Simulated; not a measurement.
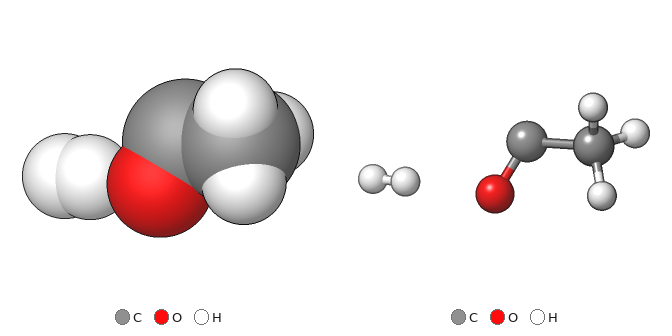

The picture comes from a calculation with the program.

The same structure drawn twice, from different directions.

Charge −1, singlet.

Question: What is the molecular formula?

Answer: C₂H₅O⁻, 8 atoms: 2 carbon, 5 hydrogen and 1 oxygen. Judged by distances it falls into 2 fragments: C2H3O, H2.

Question: How many bonds of each kind are drawn?

Answer: 3 C–H, 1 C–O, 1 H–H, 1 C–C. Sticks follow a distance rule.

Question: Give the symmetry (Schoenflies symbol).

Answer: Cs.

Question: How many sets of symmetry-equivalent atoms are there?

Answer: 7: 1 C, 1 O, 1 C, 1 H, 1 H, 2 H, 1 H.

Cost: the PBE0-D4/def2-TZVPD run behind this (8 atoms in its input) took 19 s of wall time on 2 threads of Intel Xeon Platinum 8488C. The host was shared with other jobs. The program was a development build.
